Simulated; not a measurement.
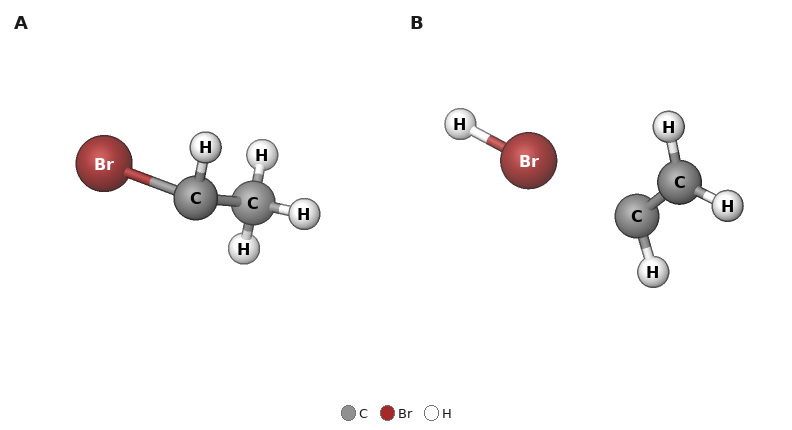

2 stationary structures of one formula. Charge −1, singlet. Geometries: PBE0-D4/def2-TZVPD. Electronic energies: RHF-CCSD(T) (frozen core)/def2-TZVPPD, without zero-point energy. No frequency run is at hand to confirm each as a minimum. Each is one conformer, not always the lowest.

**Rank them by energy, lowest first.**

A is lowest (C1); B lies 1.151 eV above it (Cs).

Timing: of two timed runs behind this (CCSD(T)/def2-TZVPPD), the shorter took 2 min of wall time and the longer 2.1 min, on 2 threads of Arm Neoverse V1. Shared hosts; development build.
